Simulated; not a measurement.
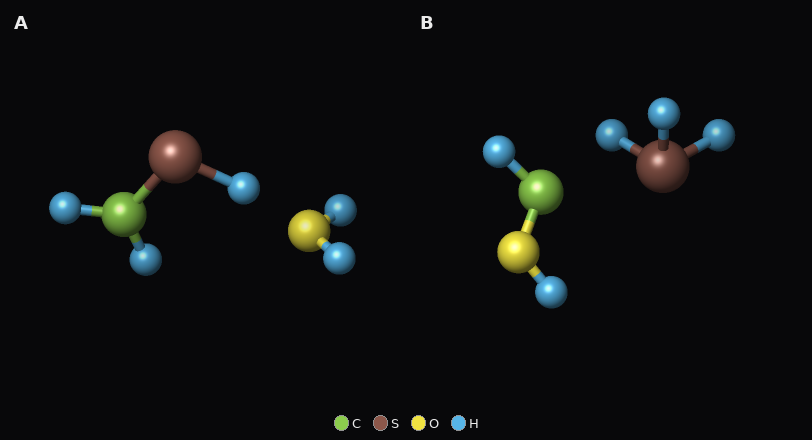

2 stationary structures of one formula. State: charge +1, singlet. Geometries: PBE0-D4/def2-TZVP. Electronic energies: RHF-CCSD(T) (frozen core)/def2-TZVPP, without zero-point energy. No frequency run is at hand to confirm each as a minimum. Each is one conformer, not always the lowest.

Which structure is the most stable?

Answer. A is lowest (Cs); B lies 64.5 kcal/mol above it (Cs).

Give E(B) − E(A) in kcal/mol at these levels too: ωB97M-V/def2-TZVPP; PBE-D4/def2-TZVPP; PBE0-D4/def2-TZVP; RHF-CCSD(T) (frozen core)/def2-TZVPP; B3LYP-D4/def2-TZVPP; PBE0-D4/def2-TZVPP; r2SCAN-D4/def2-TZVPP.

```
                               level  E(B) − E(A) (kcal/mol)
                  ωB97M-V/def2-TZVPP                   +62.1
                   PBE-D4/def2-TZVPP                   +62.7
                   PBE0-D4/def2-TZVP                   +62.8
RHF-CCSD(T) (frozen core)/def2-TZVPP                   +64.5
                 B3LYP-D4/def2-TZVPP                   +62.7
                  PBE0-D4/def2-TZVPP                   +63.3
                r2SCAN-D4/def2-TZVPP                   +64.1
```

Cost: 14 timed runs behind this (inputs of 8 atoms) needed 1.5 to 31 s of wall time each (median 2.6 s), on 2 threads of Intel Xeon Platinum 8375C. Of these: PBE-D4/def2-TZVPP (2 runs), 1.5 to 1.7 s each; PBE0-D4/def2-TZVP (2 runs), 25 to 31 s each. This isn't a like-for-like benchmark. The hosts were shared with other jobs. The program was a development build.
